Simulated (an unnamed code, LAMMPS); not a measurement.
# Which site? a vacancy of B in glassy 62SiO2-21B2O3-8Na2O-8MgO (mol %) (80 atoms), part 2 of 3

Aim: make a vacancy of B at several sites of glassy 62SiO2-21B2O3-8Na2O-8MgO (mol %) (80 atoms), relax each, and compare their energies.

unnamed code; Kohn-Sham DFT, PBEsol, PAW (set soft_2), plane waves.

The cell: 15 Si, 10 B, 4 Na, 2 Mg and 49 O. The quench rate of 50 K/ps is many orders above laboratory rates. The network of bonds at the start is that of the classical potential that made the cell. Sampling is at Γ alone, for a cell whose shortest periodic width is 10 Å.

So far. Step 2 (Single point at the start): The r.m.s. force at the start is 0.78 eV/Å. Step 3 (Relaxation): The relaxation converged after 16 steps, 3.62 eV below its start, with a largest force component of 0.031 eV/Å.

**5. Vacancy of B, site B25**

The site has 3 bonded neighbours (O3) at 1.38 Å on average, by cutoffs that count no bonds between two metal atoms or like ions. The change is made in the relaxed cell and the atoms are relaxed again, with spin allowed.

input.yaml reads:

```yaml
crystal:
  lattice:
    - [9.88574, 0.0, 0.0]
    - [0.0, 9.88574, 0.0]
    - [0.0, 0.0, 9.88574]
  atoms:
    [... atom lines 1 to 21 left out ...]
    - { symbol: B, position: [0.04248, 0.77913, 0.06747] }
    - { symbol: B, position: [0.79855, 0.65498, 0.00739] }
    - { symbol: B, position: [0.74698, 0.76897, 0.37138] }
    - { symbol: Na, position: [0.66949, 0.5559, 0.55978] }
    - { symbol: Na, position: [0.45899, 0.24811, 0.63447] }
    - { symbol: Na, position: [0.53968, 0.06208, 0.92131] }
    - { symbol: Na, position: [0.63379, 0.9973, 0.59142] }
    [... atom lines 29 to 79 left out ...]
magnetization:
  spin_polarized: true
kpoints:
  mp_grid: { grid: [1, 1, 1] }
hamiltonian:
  xc: pbesol
scf:
  occupations: { method: fermi_dirac, width: 0.025 }
  lower_state_search: "off"
output:
  forces: true
  eigenvalues: true
relax:
  f_tol: 0.05
  max_steps: 90
```

Started as:

```bash
$ dft run input.yaml --threads 4 --pin off --max-ram 8192MiB --backend cpu --events-out ev --progress --plain --runs-dir out
```

Numbers of over 12 decimals in the logs are rounded to 6 here.

The program printed:

```text
[...]
Crystal: 79 atoms, lattice volume = 966.112 Å³
Basis set: ecut = 420 eV, 18853 PW (Γ), exchange–correlation on 144×144×144 points (8 copies of the dense FFT grid, shifted against one another)
Bands: 299, of which v1, the nominal top of the filled ones, is band 219 counted from 1 (218 counted from 0)
Symmetry: 1 space group operations
[...]
k-points: 1
[...]
Starting moments: Σ|m| = 1.8 μB on 3 of 79 sites
[...]
SCF iter   1: F=—  HF=-48014.182136 eV  |F-HF|=—  |Δ(HF+E_count)|=         —  Δρ=5.73e-2 (↑5.43e-2 ↓5.73e-2)  dr2=1.36e2  dr2_m=6.70e-1  M=1.348 μB ∫|m|=1.503 μB  β_m=0.30  ethr=3.10e-3  ⟨swp⟩=6.0  Hψ=2608  notcnv=0  defer=82
[...]
spin=Collinear: Resta preconditioning applied to the charge; magnetization (m = ρ↑ − ρ↓) channel mixes plain (no charge-response kernel on spin).
SCF iter   2: F=—  HF=-47987.351444 eV  |F-HF|=—  |Δ(HF+E_count)|=    2.68e1  Δρ=3.79e-2 (↑3.40e-2 ↓3.79e-2)  dr2=5.56e1  dr2_m=5.32e-1  M=1.000 μB ∫|m|=1.176 μB  β_m=0.30  ethr=3.10e-3  ⟨swp⟩=3.0  Hψ=1121  notcnv=0  defer=149
SCF iter   3: F=—  HF=-47979.528754 eV  |F-HF|=—  |Δ(HF+E_count)|=    7.82e0  Δρ=3.23e-2 (↑2.54e-2 ↓3.23e-2)  dr2=4.49e1  dr2_m=4.33e-1  M=1.040 μB ∫|m|=1.216 μB  β_m=0.30  ethr=3.10e-3  ⟨swp⟩=3.0  Hψ=1011  notcnv=0  defer=146
[...]
SCF iter  11: F=—  HF=-47972.348131 eV  |F-HF|=—  |Δ(HF+E_count)|=   2.66e-2  Δρ=3.15e-3 (↑3.15e-3 ↓3.09e-3)  dr2=4.94e-1  dr2_m=1.09e-2  M=3.000 μB ∫|m|=3.111 μB  β_m=0.30  ethr=9.47e-5  ⟨swp⟩=3.5  Hψ=1007  notcnv=0  defer=146
[...]
spin-set hold released at iteration 11 (site moments contracting): the magnetisation degrees of freedom join the quasi-Newton model from the next iteration; the mixer history was flushed
SCF iter  12: F=—  HF=-47972.454065 eV  |F-HF|=—  |Δ(HF+E_count)|=   1.06e-1  Δρ=1.20e-2 (↑1.74e-3 ↓1.20e-2)  dr2=1.44e0  dr2_m=3.74e-1  M=3.000 μB ∫|m|=3.135 μB  β_m=0.14  ethr=9.47e-5  ⟨swp⟩=3.0  Hψ=772  notcnv=0  defer=146  recentre
SCF iter  13: F=—  HF=-47972.367326 eV  |F-HF|=—  |Δ(HF+E_count)|=   8.67e-2  Δρ=2.49e-3 (↑2.49e-3 ↓1.87e-3)  dr2=1.30e-1  dr2_m=1.83e-2  M=3.000 μB ∫|m|=3.114 μB  β_m=0.08  ethr=9.47e-5  ⟨swp⟩=2.5  Hψ=764  notcnv=0  defer=146
[...]
SCF iter  22: F=-47972.469932 eV  HF=-47972.469956 eV  |F-HF|=2.36e-5  |Δ(HF+E_count)|=   3.07e-6  Δρ=4.86e-5 (↑8.48e-6 ↓4.86e-5)  dr2=2.95e-5  dr2_m=5.21e-6  M=3.000 μB ∫|m|=3.138 μB  β_m=0.61  ethr=4.29e-9  ⟨swp⟩=3.0  Hψ=1851  notcnv=0
SCF iter  23: F=-47972.469946 eV  HF=-47972.469955 eV  |F-HF|=9.41e-6  |Δ(HF+E_count)|=   4.94e-7  Δρ=2.88e-5 (↑6.69e-6 ↓2.88e-5)  dr2=1.18e-5  dr2_m=1.68e-6  M=3.000 μB ∫|m|=3.138 μB  ethr=4.29e-9  ⟨swp⟩=2.0  Hψ=1747  notcnv=0
SCF 1 converged in 23 iterations: F = -47972.469946 eV  dr2 = 1.18e-5
[...]
relax step   1: F+E_penalty+E_count = -47972.46994597 eV  Δ(F+E_penalty+E_count) = +0.000e0 eV  max|allowed force component| = 1.227e0 eV/Å  Δτ_max = 0.0000 Å  (23 SCF iters, dr2 threshold 6.25e-5 eV, accepted)
[... from here on, the SCF cycles and remarks between the steps are left out ...]
relax step   2: F+E_penalty+E_count = -47972.72771693 eV  Δ(F+E_penalty+E_count) = -2.578e-1 eV  max|allowed force component| = 7.425e-1 eV/Å  Δτ_max = 0.1268 Å  (9 SCF iters, dr2 threshold 9.41e-5 eV, accepted)
relax step   3: F+E_penalty+E_count = -47972.97218547 eV  Δ(F+E_penalty+E_count) = -2.445e-1 eV  max|allowed force component| = 5.466e-1 eV/Å  Δτ_max = 0.1946 Å  (14 SCF iters, dr2 threshold 3.45e-5 eV, accepted)
relax step   4: F+E_penalty+E_count = -47973.05944232 eV  Δ(F+E_penalty+E_count) = -8.726e-2 eV  max|allowed force component| = 5.291e-1 eV/Å  Δτ_max = 0.1289 Å  (11 SCF iters, dr2 threshold 1.00e-4 eV, accepted)
relax step   5: F+E_penalty+E_count = -47973.16250822 eV  Δ(F+E_penalty+E_count) = -1.031e-1 eV  max|allowed force component| = 4.595e-1 eV/Å  Δτ_max = 0.1899 Å  (11 SCF iters, dr2 threshold 1.00e-4 eV, accepted)
relax step   6: F+E_penalty+E_count = -47973.26001785 eV  Δ(F+E_penalty+E_count) = -9.751e-2 eV  max|allowed force component| = 3.359e-1 eV/Å  Δτ_max = 0.1950 Å  (9 SCF iters, dr2 threshold 1.00e-4 eV, accepted)
relax step   7: F+E_penalty+E_count = -47973.34086362 eV  Δ(F+E_penalty+E_count) = -8.085e-2 eV  max|allowed force component| = 2.440e-1 eV/Å  Δτ_max = 0.1930 Å  (9 SCF iters, dr2 threshold 6.03e-5 eV, accepted)
relax step   8: F+E_penalty+E_count = -47973.37730796 eV  Δ(F+E_penalty+E_count) = -3.644e-2 eV  max|allowed force component| = 3.695e-1 eV/Å  Δτ_max = 0.1953 Å  (9 SCF iters, dr2 threshold 3.14e-5 eV, accepted)
relax step   9: F+E_penalty+E_count = -47973.42852689 eV  Δ(F+E_penalty+E_count) = -5.122e-2 eV  max|allowed force component| = 2.040e-1 eV/Å  Δτ_max = 0.0447 Å  (7 SCF iters, dr2 threshold 7.20e-5 eV, accepted)
relax step  10: F+E_penalty+E_count = -47973.52400490 eV  Δ(F+E_penalty+E_count) = -9.548e-2 eV  max|allowed force component| = 3.127e-1 eV/Å  Δτ_max = 0.1500 Å  (10 SCF iters, dr2 threshold 1.27e-5 eV, accepted)
[...]
relax step  18: F+E_penalty+E_count = -47974.06451841 eV  Δ(F+E_penalty+E_count) = -5.441e-2 eV  max|allowed force component| = 2.858e-1 eV/Å  Δτ_max = 0.0720 Å  (7 SCF iters, dr2 threshold 1.00e-4 eV, accepted)
relax step  19: F+E_penalty+E_count = -47974.11425657 eV  Δ(F+E_penalty+E_count) = -4.974e-2 eV  max|allowed force component| = 2.969e-1 eV/Å  Δτ_max = 0.1034 Å  (7 SCF iters, dr2 threshold 5.63e-5 eV, accepted)
relax step  20: F+E_penalty+E_count = -47974.14447651 eV  Δ(F+E_penalty+E_count) = -3.022e-2 eV  max|allowed force component| = 2.566e-1 eV/Å  Δτ_max = 0.0433 Å  (7 SCF iters, dr2 threshold 6.08e-5 eV, accepted)
relax step  21: F+E_penalty+E_count = -47974.17237214 eV  Δ(F+E_penalty+E_count) = -2.790e-2 eV  max|allowed force component| = 1.694e-1 eV/Å  Δτ_max = 0.0379 Å  (6 SCF iters, dr2 threshold 4.92e-5 eV, accepted)
relax step  22: F+E_penalty+E_count = -47974.07221913 eV  Δ(F+E_penalty+E_count) = +1.002e-1 eV  max|allowed force component| = 6.284e-1 eV/Å  Δτ_max = 0.2000 Å  (10 SCF iters, dr2 threshold 1.25e-5 eV, rejected (line search))
relax step  23: F+E_penalty+E_count = -47974.20007138 eV  Δ(F+E_penalty+E_count) = -2.770e-2 eV  max|allowed force component| = 1.109e-1 eV/Å  Δτ_max = 0.0742 Å  (12 SCF iters, accepted)
relax step  24: F+E_penalty+E_count = -47974.20916089 eV  Δ(F+E_penalty+E_count) = -9.090e-3 eV  max|allowed force component| = 2.647e-1 eV/Å  Δτ_max = 0.1000 Å  (10 SCF iters, dr2 threshold 5.27e-6 eV, accepted)
relax step  25: F+E_penalty+E_count = -47974.22665596 eV  Δ(F+E_penalty+E_count) = -1.750e-2 eV  max|allowed force component| = 8.287e-2 eV/Å  Δτ_max = 0.0353 Å  (6 SCF iters, dr2 threshold 3.00e-5 eV, accepted)
relax step  26: F+E_penalty+E_count = -47974.19100941 eV  Δ(F+E_penalty+E_count) = +3.565e-2 eV  max|allowed force component| = 4.215e-1 eV/Å  Δτ_max = 0.1819 Å  (13 SCF iters, rejected (line search))
relax step  27: F+E_penalty+E_count = -47974.24635427 eV  Δ(F+E_penalty+E_count) = -1.970e-2 eV  max|allowed force component| = 7.038e-2 eV/Å  Δτ_max = 0.0887 Å  (11 SCF iters, accepted)
relax step  28: F+E_penalty+E_count = -47974.25276813 eV  Δ(F+E_penalty+E_count) = -6.414e-3 eV  max|allowed force component| = 1.224e-1 eV/Å  Δτ_max = 0.0980 Å  (12 SCF iters, accepted)
relax step  29: F+E_penalty+E_count = -47974.25863806 eV  Δ(F+E_penalty+E_count) = -5.870e-3 eV  max|allowed force component| = 1.362e-1 eV/Å  Δτ_max = 0.0349 Å  (7 SCF iters, dr2 threshold 1.08e-5 eV, accepted)
relax step  30: F+E_penalty+E_count = -47974.19074064 eV  Δ(F+E_penalty+E_count) = +6.790e-2 eV  max|allowed force component| = 4.420e-1 eV/Å  Δτ_max = 0.2000 Å  (10 SCF iters, dr2 threshold 1.86e-5 eV, rejected (line search))
relax step  31: F+E_penalty+E_count = -47974.27895017 eV  Δ(F+E_penalty+E_count) = -2.031e-2 eV  max|allowed force component| = 5.539e-2 eV/Å  Δτ_max = 0.0956 Å  (13 SCF iters, accepted)
relax step  32: F+E_penalty+E_count = -47974.28234434 eV  Δ(F+E_penalty+E_count) = -3.394e-3 eV  max|allowed force component| = 1.069e-1 eV/Å  Δτ_max = 0.0568 Å  (11 SCF iters, accepted)
relax step  33: F+E_penalty+E_count = -47974.28668372 eV  Δ(F+E_penalty+E_count) = -4.339e-3 eV  max|allowed force component| = 1.432e-1 eV/Å  Δτ_max = 0.1500 Å  (14 SCF iters, accepted)
relax step  34: F+E_penalty+E_count = -47974.29340554 eV  Δ(F+E_penalty+E_count) = -6.722e-3 eV  max|allowed force component| = 4.973e-2 eV/Å  Δτ_max = 0.0354 Å  (8 SCF iters, dr2 threshold 2.05e-5 eV, accepted)
relax step  35: F+E_penalty+E_count = -47974.29340626 eV  Δ(F+E_penalty+E_count) = -7.218e-7 eV  max|allowed force component| = 5.008e-2 eV/Å  Δτ_max = 0.0000 Å  (4 SCF iters, accepted)
relax step  36: F+E_penalty+E_count = -47974.29267556 eV  Δ(F+E_penalty+E_count) = +7.307e-4 eV  max|allowed force component| = 1.244e-1 eV/Å  Δτ_max = 0.1145 Å  (14 SCF iters, rejected (line search))
relax step  37: F+E_penalty+E_count = -47974.29779063 eV  Δ(F+E_penalty+E_count) = -4.384e-3 eV  max|allowed force component| = 5.137e-2 eV/Å  Δτ_max = 0.0559 Å  (11 SCF iters, accepted)
relax step  38: F+E_penalty+E_count = -47974.29899163 eV  Δ(F+E_penalty+E_count) = -1.201e-3 eV  max|allowed force component| = 5.275e-2 eV/Å  Δτ_max = 0.0750 Å  (10 SCF iters, dr2 threshold 2.64e-6 eV, accepted)
relax step  39: F+E_penalty+E_count = -47974.30007970 eV  Δ(F+E_penalty+E_count) = -1.088e-3 eV  max|allowed force component| = 2.113e-2 eV/Å  Δτ_max = 0.0220 Å  (7 SCF iters, dr2 threshold 2.78e-6 eV, accepted)
relax step  40: F+E_penalty+E_count = -47974.30008008 eV  Δ(F+E_penalty+E_count) = -3.794e-7 eV  max|allowed force component| = 2.142e-2 eV/Å  Δτ_max = 0.0000 Å  (5 SCF iters, accepted)
SCF converged after 5 iterations
Magnetization: 2.9970 μB (219.9985 up, 217.0015 down)
Absolute magnetization: 3.2388 μB (∫|ρ↑−ρ↓|, with the PAW one-centre terms)
[...]
Per-site moments (μB) at R_I (Å): [(6.348129993419612e-5, 0.667219), (-2.1099101853694643e-5, 0.653841), (-2.426144848101349e-6, 0.668628), (-3.692673839140712e-6, 0.655979), (0.000145695, 0.667481), [...]
Free energy (F): -47974.300080 eV
[...]
Internal energy: -47974.298946 eV  (E = F + TS)
E sigma→0 (E₀):  -47974.299513 eV
Entropy (-TS):   -0.001134 eV (-0.014 meV/atom)
Fermi energy:    3.147262 eV
[...]
Σ components = -47974.300080   (vs F -47974.300080, Δ=0.00e0)
--- Forces (eV/Å), atoms counted from 1 ---
  atom   1  Si    -0.00349925    -0.00404022     0.00321063
  atom   2  Si    -0.00294644     0.00613580    -0.00326784
  atom   3  Si     0.00705375    -0.01247074     0.00265262
  atom   4  Si     0.00220285    -0.00150520     0.01063244
[...]
atom  79  O     -0.00359260    -0.00075008     0.01429980
  max |Σ_I F_I| component: 6.12e-5 eV/Å
--- Band table (eV) ---
[...]
--- Relaxed structure (40 steps of the walk, 36 accepted, 0 SCFs on fresh bases) ---
  F+E_penalty+E_count = -47974.30008008 eV   max|allowed force component| = 2.142e-2 eV/Å
  atoms:
    - { symbol: Si, position: [0.971692, 0.909326, 0.298080] }
    - { symbol: Si, position: [0.404071, 0.722206, 0.514443] }
    - { symbol: Si, position: [0.459608, 0.988858, 0.329587] }
    - { symbol: Si, position: [0.627604, 0.259954, 0.362966] }
[...]
- { symbol: O, position: [0.120104, 0.283304, 0.738405] }
```

The job ended after 14 min (4 threads of Arm Neoverse V1, shared host; peak memory 1.9 GiB; 55 min of CPU time).

The relaxation converged after 40 steps, 1.83 eV below its start, with a largest force component of 0.021 eV/Å.

The surroundings of the place of the removed atom, after relaxation: 12 atoms, nearest first, with positions taken from that point. Atoms keep their numbers of the cell before the removal, where the removed atom was number 25.

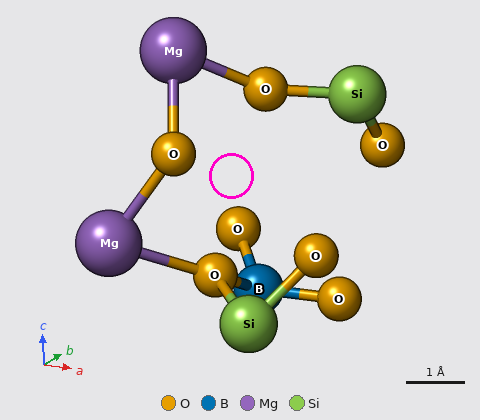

The atoms of the table, within 3.1 Å (arrows a, b, c point along x, y, z); some may hide others. A ring marks the centre wherever it is empty.

```tsv
atom	x	y	z	distance (Å)	bonds	moment (μB)
O71	0.30	0.73	1.42	1.62	2	0.24
O59	0.05	-0.71	-1.59	1.74	3	0.31
O56	-0.16	-1.61	0.87	1.84	2	0.81
B18	0.03	0.71	-2.28	2.39	4	0.00
O67	-0.90	1.60	-1.59	2.42	3	0.00
Mg31	-0.79	-0.50	2.34	2.52	4	0.00
Mg30	-1.19	-2.19	-0.74	2.60	6	0.00
Si9	1.65	1.57	1.27	2.61	4	0.00
O38	2.36	-1.08	-0.78	2.71	2	0.04
O80	1.49	2.58	0.00	2.98	2	0.00
O44	1.40	1.16	-2.40	3.01	2	0.00
Si11	1.45	-1.92	-1.91	3.07	5	0.00
```

The column of bonds counts only the pairs O-Si within 2.16 Å, O-B within 1.83 Å, O-Na within 2.73 Å, O-Mg within 2.42 Å; other neighbours, such as metal atoms beside each other in a compound, aren't counted, and periodic images can show an atom twice.

The largest move is 1.25 Å, by Mg31.

**6. Vacancy of B, site B19**

The site has 4 bonded neighbours (O4) at 1.50 Å on average. 

Input and log are left out; they have the form of those shown for this kind of step.

Wall time 8.3 min (4 threads of Arm Neoverse V1, shared host); peak memory 1.9 GiB.

The relaxation converged after 24 steps, 2.02 eV below its start, with a largest force component of 0.046 eV/Å.

The surroundings of the place of the removed atom, after relaxation: 10 atoms, nearest first, with positions taken from that point. Atoms keep their numbers of the cell before the removal, where the removed atom was number 19.

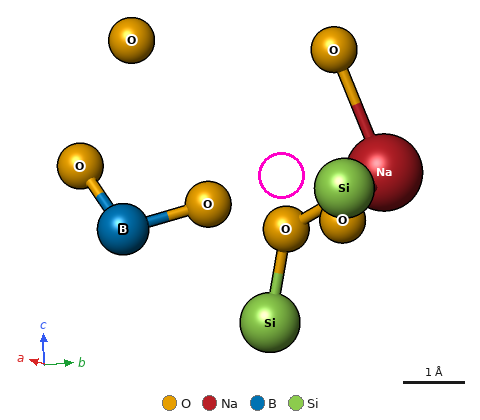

The atoms of the table, within 3.5 Å (arrows a, b, c point along x, y, z); some may hide others. A ring marks the centre wherever it is empty.

```tsv
atom	x	y	z	distance (Å)	bonds	moment (μB)
O67	0.79	-1.00	-0.51	1.37	1	0.87
O35	-1.49	-0.53	-0.69	1.73	3	0.21
Na26	-0.94	1.45	0.07	1.73	5	0.00
O45	0.94	1.46	-0.94	1.98	2	0.19
O36	-0.29	0.85	2.09	2.27	2	0.37
B18	1.56	-2.21	-0.94	2.87	4	-0.01
Si4	-1.81	-0.97	-2.19	3.00	4	0.00
Si15	2.34	2.07	-0.61	3.18	4	0.00
O59	1.21	-3.11	0.21	3.34	2	0.08
O71	1.96	-1.85	2.15	3.45	2	0.00
```

The column of bonds counts only the pairs O-Si within 2.08 Å, O-B within 1.83 Å, O-Na within 2.77 Å, O-Mg within 2.42 Å; other neighbours, such as metal atoms beside each other in a compound, aren't counted, and periodic images can show an atom twice.

The largest move is 0.89 Å, by O36.

**7. Vacancy of B, site B21**

The site has 3 bonded neighbours (O3) at 1.37 Å on average. 

Input and log are left out; they have the form of those shown for this kind of step.

Run time: 9.7 min. Hardware: 4 threads of Arm Neoverse V1, shared host; peak memory 1.9 GiB.

The relaxation converged after 27 steps, 1.58 eV below its start, with a largest force component of 0.043 eV/Å.

(Continued in part 3 of 3.)

[Logs are printed without paths, hosts, clocks, repeated set-up lines and the standing remarks that a program may print on its own settings, such as how far it seeks lower states.]

[Hosts, paths, dates, database ids (printed as entryN), source tags and the programs' standing remarks are cut or masked in the printed files.]
